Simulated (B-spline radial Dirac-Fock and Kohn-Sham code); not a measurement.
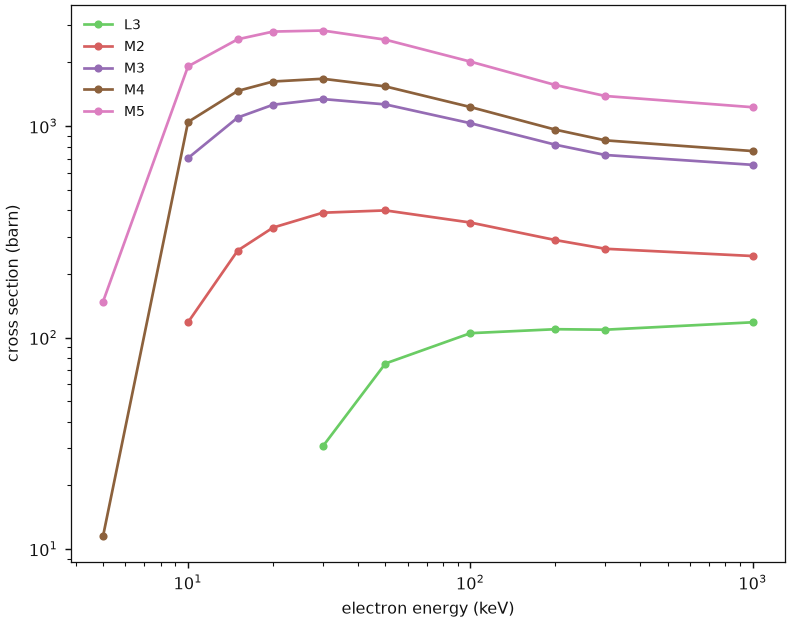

Inner-shell ionisation cross sections by electron impact. System: the mendelevium atom. Level of theory: the relativistic binary-encounter-Bethe model (direct ionisation alone); calculated with a B-spline radial atomic code. The model is low by up to a factor of two for deep shells of heavy atoms.

What are the binding energy and the largest computed cross section of L3?

21.51 keV; 118 b at 1.0 MeV.
